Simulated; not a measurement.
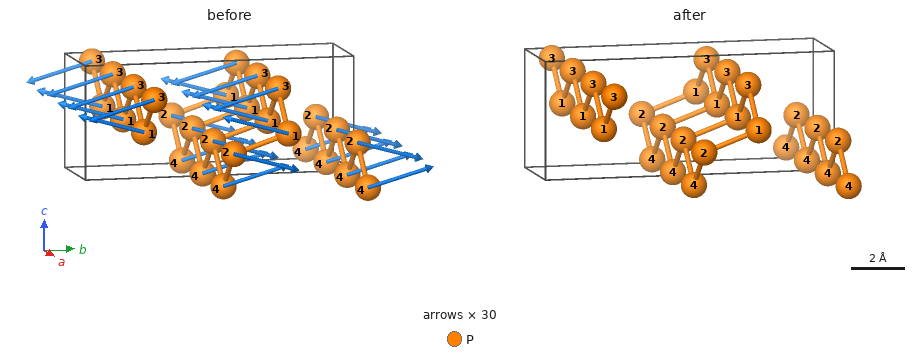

The structure of a crystal of P (built on the black type) (coarse preliminary run) before (left) and after (right) a relaxation, at one scale. The blue arrows give the displacements (the part carried along by the change of the cell is left out), 30 times their true length.

The picture is a ball-and-stick view of the conventional cell (2 times the calculation's cell), repeated 3 × 1 × 1 with one cell outlined, seen slightly off an axis. Lengths and directions refer to the drawn axes.

Theory: DFT PBE, scalar-relativistic, plane waves, PAW. (plane-wave cutoff 600 eV; k-point mesh 6 × 6 × 4; occupations gaussian; smearing width 0.05 eV; no spin polarisation; cell and atoms relaxed; force threshold 0.03 eV/Å; at most 60 steps)

Q: What changed between the two?

A: After 4 accepted moves (5 points after the start) the energy has fallen by 9.2 meV per atom. The largest force component goes from 0.1 to 0.015 eV/Å. Pressure: 2.28 GPa at the start and 0.08 GPa at the end. The SCF was repeated once at an unchanged geometry on a basis and grid sized afresh for the cell, which shifted the energy by 0.1 meV per atom at most. The largest moves relative to the cell, 0.089 Å, are those of P1, P2, P3 and P4. P3 goes along [0 −2 −1]. The drawn cell changes as follows: a 3.314 → 3.320 Å (+0.2 %), b 10.478 → 11.271 Å (+7.6 %), c 4.376 → 4.541 Å (+3.8 %); the volume changes by +11.9 %. Among the contacts that change: P1–P2 2.244 → 2.259 Å, P1–P3 2.224 → 2.231 Å. The space group stays Cmce (No. 64).

A run of the PBE cell relaxation behind this (4 atoms in its input) took 9.4 s of wall time on 4 threads (processor not recorded). The program was a development build.
